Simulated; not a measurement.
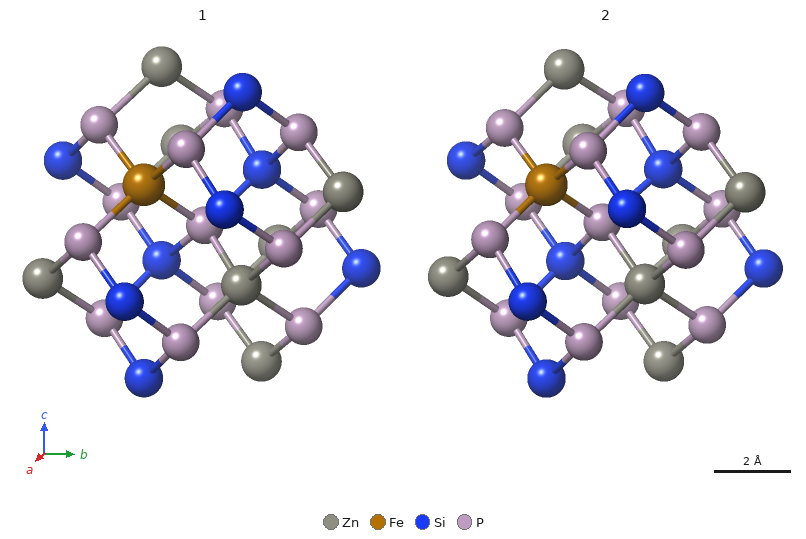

Two geometries of a defect cell of composition Zn15FeSi16P32 (cell charge −1), drawn at one scale. One is the start of a relaxation, the other its converged end. A ball-and-stick model of the atoms within 5.0 Å of the atom that moves most (axes of the cell of the calculation (origin shifted)), seen slightly off an axis.

Computed with DFT, PBEsol, PAW, plane waves. Set-up: plane-wave cutoff 420 eV; k-point mesh 1 × 1 × 1; mesh shifted by (0.25, 0.25, 0.25); collinear spin; atoms relaxed in a fixed cell; force threshold 0.03 eV/Å; at most 80 steps.

**Which geometry has the lower energy?**

Structure 2 is the relaxed one. The atom that moves furthest is a P atom (0.17 Å along [1 −3 2]). By element the largest moves are P 0.17 Å, Zn 0.09 Å, Si 0.06 Å, Fe 0.01 Å. The cell stays as it was. Among the contacts that change: Fe–P 2.382 → 2.231 Å, Fe–P 2.349 → 2.225 Å, P–Zn 2.267 → 2.347 Å, P–Si 2.200 → 2.263 Å. Among the angles between lasting bonds that change: P–Si–P 107.7° → 113.6°, Fe–P–Si 106.7° → 112.3°, Zn–P–Si 111.2° → 105.6°. Over 3 geometry steps the energy falls by 0.755 eV per cell of the calculation. The largest force component goes from 1.5 to 0.015 eV/Å.

Limits of the set-up: the cell is charged, on a uniform background, and energies carry no finite-size correction.

The PBEsol relaxation behind this (64 atoms in its input) needed 11 s on one NVIDIA GB300 GPU, with 8 threads of Arm Neoverse V2. The command was `dft run in.yaml --threads 8 --pin off --max-ram 118750MiB --runs-dir r --events-out ev --progress --plain --backend cuda --devices 0,`. The host was shared with other jobs. The program was a development build.
